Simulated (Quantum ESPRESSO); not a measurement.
# The band structure of BaIBr

A single layer of BaIBr with a hexagonal cell, 3.3 Å from its lowest to its highest nuclei, with a = 5.066 Å in the plane. The bands below were computed with PBE in Quantum ESPRESSO (a plane-wave cutoff of 1034 eV). Dots are the computed points. Zero is the top of the valence band.

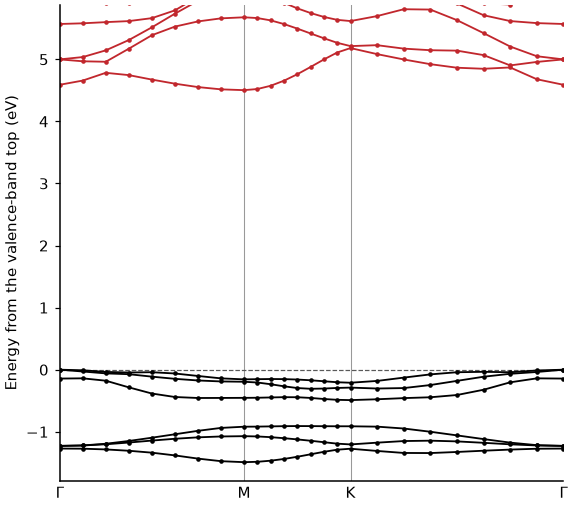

On the lines shown, the highest filled state is at Γ, the lowest empty one at M. That makes an indirect gap of 4.50 eV. Vertical transitions start at 4.59 eV, at Γ. The uppermost set of filled bands, three in number, spans 0.5 eV on these lines. A gap of 0.4 eV parts them from the next set. PBE as a rule gives too small a gap, so the measured one is probably larger. Spin–orbit coupling is left out.

Wall times in the study that this comes from, which may hold more runs than are used here (Quantum ESPRESSO's pw.x, PBE, BaIBr, 3 atoms, cutoff 76 Ry), all on 4 MPI ranks of Arm Neoverse V1, shared host:

| run | k-mesh | wall time |
| --- | --- | --- |
| SCF | 9×9×1 | 63 s |
| bands at fixed density | – | 41 s |

Each time is that of one step. Some steps read the files of earlier runs, which need not all be listed here.

[This study's Quantum ESPRESSO runs used version 7.5.]
